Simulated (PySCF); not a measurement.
# [La(H2CO)2]3+: forces at shaken geometries

Aim: move all atoms of relaxed [La(H2CO)2]3+ at random and read energies and forces. The species was built from a template and needn't be a known compound.

Method: B3LYP, La lcecp-1-SVP with ECP46, O def2-SVP, C def2-SVP, H def2-SVP; scalar-relativistic core potentials, no spin–orbit coupling; program: PySCF 2.14.0.

3 further runs of the same task are left out: 1 for a known fault of the program, 2 that didn't finish.

**1. The starting structure**

9 atoms, charge 3, spin multiplicity 1.

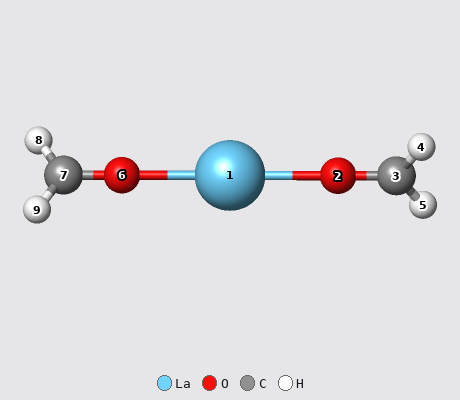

The geometry (lanthanum blue, oxygen red, carbon grey, hydrogen white); atoms are numbered from 1 in the order of the file.

Coordinates:

```xyz
9
charge 3, multiplicity 1
La    0.0000    0.0000    0.0000
O     0.0000    0.0000    2.3215
C     0.0000    0.0000    3.5743
H     0.6843    0.6757    4.1287
H    -0.6843   -0.6757    4.1287
O     0.0000    0.0000   -2.3215
C     0.0000    0.0000   -3.5743
H     0.6843   -0.6757   -4.1287
H    -0.6843    0.6757   -4.1287
```

Formal oxidation states: La +3. The 4f shell is empty and lies in the core potential. An earlier session relaxed this geometry at B3LYP, La lcecp-1-SVP with ECP46, O def2-SVP, C def2-SVP, H def2-SVP (singlet, point group D2d).

Its energy there is -259.339730 Eh.

**2. Atoms moved at random, σ = 0.06 Å**

Contents of run.py (the lines that set the calculation):

```python
mol = gto.M(atom='''
La    -0.07267    -0.00894     0.04200
O      0.03970     0.02749     2.25697
C     -0.04118    -0.01716     3.54193
H      0.75145     0.64181     4.09412
H     -0.74159    -0.78480     4.16737
O     -0.02741     0.12564    -2.32104
C      0.03484    -0.00497    -3.51835
H      0.73153    -0.58992    -4.14184
H     -0.67466     0.61085    -4.12115''',
    basis={'La': 'lcecp-1-SVP', 'O': 'def2-SVP', 'C': 'def2-SVP', 'H': 'def2-SVP'},
    ecp={'La': 'lcecp-1-SVP'},
    charge=3, spin=0)
mf = dft.RKS(mol, xc='B3LYP')
mf.grids.atom_grid = (50, 194)  # f atoms: unpruned, at least (60, 302)
mf = mf.density_fit()  # fitting sets: La AutoAux, O def2-universal-JKFIT, C def2-universal-JKFIT, H def2-universal-JKFIT
mf.conv_tol = 1e-08; mf.max_cycle = 55
mf.kernel(dm0)  # dm0: the density of the relaxed state
```

Command:

```sh
OMP_NUM_THREADS=2 python run.py
```

What it wrote:

```text
init E= -259.211007370616
  HOMO = -0.803276653865327  LUMO = -0.658688624412235  gap/eV = 3.93444
cycle= 1 E= -259.315441390917  delta_E= -0.104  |g|= 0.109  |ddm|= 0.366
  HOMO = -0.804106273421112  LUMO = -0.632322390786782  gap/eV = 4.67448
cycle= 2 E= -259.312663301116  delta_E= 0.00278  |g|= 0.164  |ddm|= 0.242
  HOMO = -0.791291438433296  LUMO = -0.628560465201011  gap/eV = 4.42814
cycle= 3 E= -259.318778493967  delta_E= -0.00612  |g|= 0.0333  |ddm|= 0.135
  HOMO = -0.792260015804503  LUMO = -0.628416970266224  gap/eV = 4.45840
cycle= 4 E= -259.31899418076  delta_E= -0.000216  |g|= 0.0074  |ddm|= 0.0263
  HOMO = -0.791875549739528  LUMO = -0.628939231964778  gap/eV = 4.43372
cycle= 5 E= -259.319005052317  delta_E= -1.09e-05  |g|= 0.00294  |ddm|= 0.00697
  HOMO = -0.79182138676712  LUMO = -0.628889705047228  gap/eV = 4.43360
cycle= 6 E= -259.319006566726  delta_E= -1.51e-06  |g|= 0.00117  |ddm|= 0.00249
  HOMO = -0.791867313464325  LUMO = -0.628842676038208  gap/eV = 4.43613
cycle= 7 E= -259.319006882779  delta_E= -3.16e-07  |g|= 0.000234  |ddm|= 0.00115
  HOMO = -0.791836440936704  LUMO = -0.628860512137051  gap/eV = 4.43480
cycle= 8 E= -259.319006899987  delta_E= -1.72e-08  |g|= 7.3e-05  |ddm|= 0.000329
  HOMO = -0.791850446643833  LUMO = -0.628857334171616  gap/eV = 4.43527
cycle= 9 E= -259.319006902203  delta_E= -2.22e-09  |g|= 1.17e-05  |ddm|= 0.000125
  HOMO = -0.791846914958493  LUMO = -0.628857440150663  gap/eV = 4.43517
Extra cycle  E= -259.319006902233  delta_E= -2.93e-11  |g|= 1.24e-05  |ddm|= 2.64e-05
converged SCF energy = -259.319006902233
```

Wall time 4.8 s (2 threads of Arm Neoverse V1, shared host).

Read off: E = -259.319007 Eh (+0.564 eV from the relaxed state), HOMO -21.55 eV, LUMO -17.11 eV, Mulliken charge on La1 +2.21 e, largest force component 3.878 eV/Å. The large-core potential holds the 4f shell empty.

| atom | Fx | Fy | Fz (eV/Å) |
| --- | --- | --- | --- |
| La1 | -0.027 | 0.175 | -1.282 |
| O2 | -0.916 | -0.467 | 2.904 |
| C3 | 1.203 | -0.414 | 0.277 |
| H4 | -1.426 | -0.818 | -0.435 |
| H5 | 1.132 | 1.649 | -1.550 |
| O6 | 0.528 | -0.692 | 3.475 |
| C7 | -1.021 | 1.368 | -3.878 |
| H8 | 0.541 | -0.612 | 0.558 |
| H9 | -0.013 | -0.189 | -0.069 |

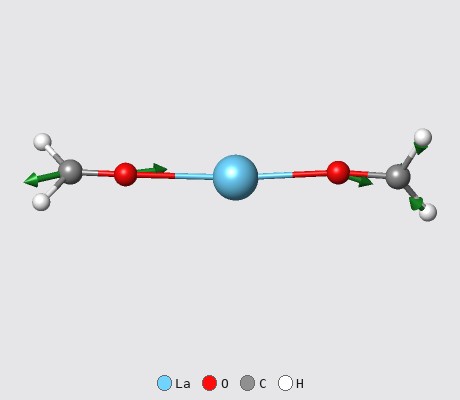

Forces as arrows, the longest for the largest force.

**3. Atoms moved at random, σ = 0.03 Å**

Contents of run.py (the lines that set the calculation):

```python
mol = gto.M(atom='''
La    -0.01364     0.03212    -0.01542
O     -0.00918     0.01871     2.33411
C     -0.00329     0.00733     3.60815
H      0.71104     0.64441     4.08176
H     -0.69091    -0.69227     4.11632
O     -0.04867     0.01936    -2.35675
C      0.02213     0.00478    -3.57975
H      0.72393    -0.71198    -4.07966
H     -0.69141     0.67753    -4.10876''',
    basis={'La': 'lcecp-1-SVP', 'O': 'def2-SVP', 'C': 'def2-SVP', 'H': 'def2-SVP'},
    ecp={'La': 'lcecp-1-SVP'},
    charge=3, spin=0)
mf = dft.RKS(mol, xc='B3LYP')
mf.grids.atom_grid = (50, 194)  # f atoms: unpruned, at least (60, 302)
mf = mf.density_fit()  # fitting sets: La AutoAux, O def2-universal-JKFIT, C def2-universal-JKFIT, H def2-universal-JKFIT
mf.conv_tol = 1e-08; mf.max_cycle = 55
mf.kernel(dm0)  # dm0: the density of the relaxed state
```

Command:

```sh
OMP_NUM_THREADS=2 python run.py
```

What it wrote:

```text
init E= -259.34718298348
  HOMO = -0.80405119696993  LUMO = -0.632279099679968  gap/eV = 4.67416
cycle= 1 E= -259.333375071525  delta_E= 0.0138  |g|= 0.0648  |ddm|= 0.15
  HOMO = -0.806202686237836  LUMO = -0.633346623569999  gap/eV = 4.70365
cycle= 2 E= -259.330123586808  delta_E= 0.00325  |g|= 0.146  |ddm|= 0.137
  HOMO = -0.809048679275697  LUMO = -0.633828539145971  gap/eV = 4.76798
cycle= 3 E= -259.334310028858  delta_E= -0.00419  |g|= 0.0052  |ddm|= 0.0906
  HOMO = -0.808448035659323  LUMO = -0.63416140315379  gap/eV = 4.74258
cycle= 4 E= -259.33431409315  delta_E= -4.06e-06  |g|= 0.0034  |ddm|= 0.00632
  HOMO = -0.808843543645623  LUMO = -0.634074696862747  gap/eV = 4.75570
cycle= 5 E= -259.334316296021  delta_E= -2.2e-06  |g|= 0.001  |ddm|= 0.00284
  HOMO = -0.808821328392802  LUMO = -0.634031385996021  gap/eV = 4.75628
cycle= 6 E= -259.334316468033  delta_E= -1.72e-07  |g|= 0.000382  |ddm|= 0.000865
  HOMO = -0.808792381144766  LUMO = -0.634056671695291  gap/eV = 4.75480
cycle= 7 E= -259.33431650674  delta_E= -3.87e-08  |g|= 3.03e-05  |ddm|= 0.000369
  HOMO = -0.808792493564741  LUMO = -0.634055600962759  gap/eV = 4.75483
cycle= 8 E= -259.334316507205  delta_E= -4.65e-10  |g|= 1.08e-05  |ddm|= 5.88e-05
  HOMO = -0.808795010410769  LUMO = -0.634056438502488  gap/eV = 4.75488
Extra cycle  E= -259.334316507224  delta_E= -1.91e-11  |g|= 1.1e-05  |ddm|= 2.63e-05
converged SCF energy = -259.334316507224
```

It took 4.7 s on 2 threads of Arm Neoverse V1, shared host.

Read off: E = -259.334317 Eh (+0.147 eV from the relaxed state), HOMO -22.01 eV, LUMO -17.25 eV, Mulliken charge on La1 +2.23 e, largest force component 2.508 eV/Å. The large-core potential holds the 4f shell empty.

| atom | Fx | Fy | Fz (eV/Å) |
| --- | --- | --- | --- |
| La1 | -0.065 | 0.021 | 0.247 |
| O2 | -0.109 | -0.012 | 0.694 |
| C3 | -0.620 | -0.950 | -2.508 |
| H4 | 0.769 | 0.832 | 1.070 |
| H5 | -0.030 | 0.121 | 0.348 |
| O6 | 0.308 | -0.084 | 2.447 |
| C7 | -0.439 | -0.184 | -1.686 |
| H8 | -0.208 | 0.419 | -0.131 |
| H9 | 0.395 | -0.164 | -0.481 |

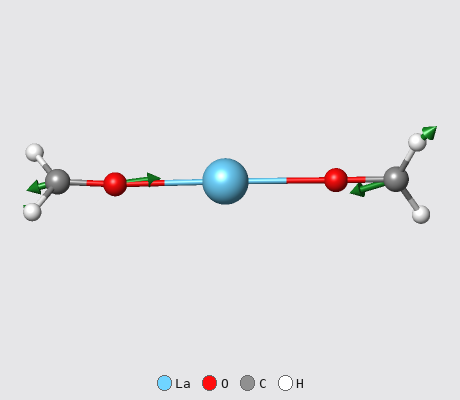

Forces as arrows, the longest for the largest force.

**4. Atoms moved at random, σ = 0.15 Å**

Contents of run.py (the lines that set the calculation):

```python
mol = gto.M(atom='''
La     0.00145     0.22917     0.03586
O      0.04315    -0.04078     2.46814
C      0.03500    -0.30367     3.58059
H      0.73895     0.91997     4.11917
H     -0.83744    -0.88141     3.98121
O      0.03842     0.04959    -2.45118
C     -0.07464    -0.00931    -3.61362
H      0.60598    -0.73487    -3.99197
H     -0.55086     0.77131    -4.12822''',
    basis={'La': 'lcecp-1-SVP', 'O': 'def2-SVP', 'C': 'def2-SVP', 'H': 'def2-SVP'},
    ecp={'La': 'lcecp-1-SVP'},
    charge=3, spin=0)
mf = dft.RKS(mol, xc='B3LYP')
mf.grids.atom_grid = (50, 194)  # f atoms: unpruned, at least (60, 302)
mf = mf.density_fit()  # fitting sets: La AutoAux, O def2-universal-JKFIT, C def2-universal-JKFIT, H def2-universal-JKFIT
mf.conv_tol = 1e-08; mf.max_cycle = 55
mf.kernel(dm0)  # dm0: the density of the relaxed state
```

Command:

```sh
OMP_NUM_THREADS=2 python run.py
```

What it wrote:

```text
init E= -259.049369757889
  HOMO = -0.789398303060107  LUMO = -0.67776840459461  gap/eV = 3.03760
cycle= 1 E= -259.187697049778  delta_E= -0.138  |g|= 0.271  |ddm|= 0.776
  HOMO = -0.704728595076318  LUMO = -0.661301954900875  gap/eV = 1.18170
cycle= 2 E= -259.1528639809  delta_E= 0.0348  |g|= 0.414  |ddm|= 0.916
  HOMO = -0.756240884041594  LUMO = -0.635232752380966  gap/eV = 3.29280
cycle= 3 E= -259.211186508227  delta_E= -0.0583  |g|= 0.0917  |ddm|= 0.634
  HOMO = -0.751998367501619  LUMO = -0.644414147834821  gap/eV = 2.92752
cycle= 4 E= -259.213075182487  delta_E= -0.00189  |g|= 0.0402  |ddm|= 0.111
  HOMO = -0.754893125903273  LUMO = -0.64761218353269  gap/eV = 2.91926
cycle= 5 E= -259.213360617628  delta_E= -0.000285  |g|= 0.00959  |ddm|= 0.031
  HOMO = -0.75453504392436  LUMO = -0.646716954362062  gap/eV = 2.93388
cycle= 6 E= -259.213383311072  delta_E= -2.27e-05  |g|= 0.00342  |ddm|= 0.0129
  HOMO = -0.754595006098743  LUMO = -0.646663868447809  gap/eV = 2.93696
cycle= 7 E= -259.213386130733  delta_E= -2.82e-06  |g|= 0.00102  |ddm|= 0.00349
  HOMO = -0.75469269200233  LUMO = -0.646585272455906  gap/eV = 2.94175
cycle= 8 E= -259.213386372694  delta_E= -2.42e-07  |g|= 0.000385  |ddm|= 0.00126
  HOMO = -0.754702288058891  LUMO = -0.646583414131781  gap/eV = 2.94206
cycle= 9 E= -259.213386409841  delta_E= -3.71e-08  |g|= 7.03e-05  |ddm|= 0.000431
  HOMO = -0.754696205629489  LUMO = -0.646596842005107  gap/eV = 2.94153
cycle= 10 E= -259.21338641224  delta_E= -2.4e-09  |g|= 2.32e-05  |ddm|= 0.000161
  HOMO = -0.754693390148258  LUMO = -0.646593413095341  gap/eV = 2.94155
Extra cycle  E= -259.213386412255  delta_E= -1.55e-11  |g|= 2.83e-05  |ddm|= 6.39e-05
converged SCF energy = -259.213386412255
```

Wall time 4.8 s (2 threads of Arm Neoverse V1, shared host).

Result: E = -259.213386 Eh (+3.438 eV from the relaxed state), HOMO -20.54 eV, LUMO -17.59 eV, Mulliken charge on La1 +2.23 e, largest force component 11.395 eV/Å. The large-core potential holds the 4f shell empty.

| atom | Fx | Fy | Fz (eV/Å) |
| --- | --- | --- | --- |
| La1 | 0.142 | -0.166 | -0.488 |
| O2 | 0.076 | 0.516 | -11.395 |
| C3 | 0.486 | 4.304 | 9.464 |
| H4 | -1.486 | -4.084 | 0.318 |
| H5 | 0.874 | -0.660 | 0.885 |
| O6 | -0.597 | 0.844 | 9.259 |
| C7 | 1.800 | -0.613 | -4.228 |
| H8 | 0.250 | -1.330 | -2.141 |
| H9 | -1.544 | 1.191 | -1.674 |

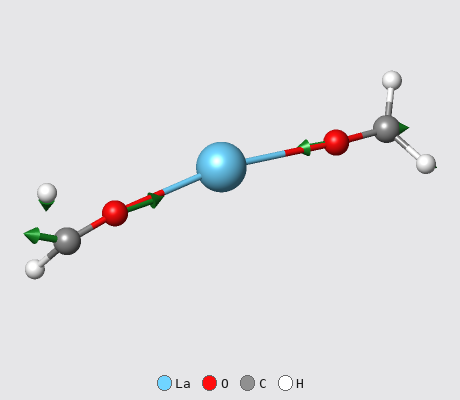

Forces as arrows, the longest for the largest force.

**5. Results**

| σ (Å) | energy rise (eV) | harmonic estimate −½ F·u (eV) | largest force component (eV/Å) |
| --- | --- | --- | --- |
| 0.06 | 0.564 | 0.540 | 3.88 |
| 0.03 | 0.147 | 0.146 | 2.51 |
| 0.15 | 3.438 | 2.827 | 11.39 |

Every displacement raises the energy. For a harmonic well the rise equals −½ F·u; the two differ by at most 18 % here (a move with σ = 0.15 Å), from anharmonicity, the grid and the small forces left at the relaxed point. The bases are small and lack diffuse functions. Spin–orbit coupling is left out.
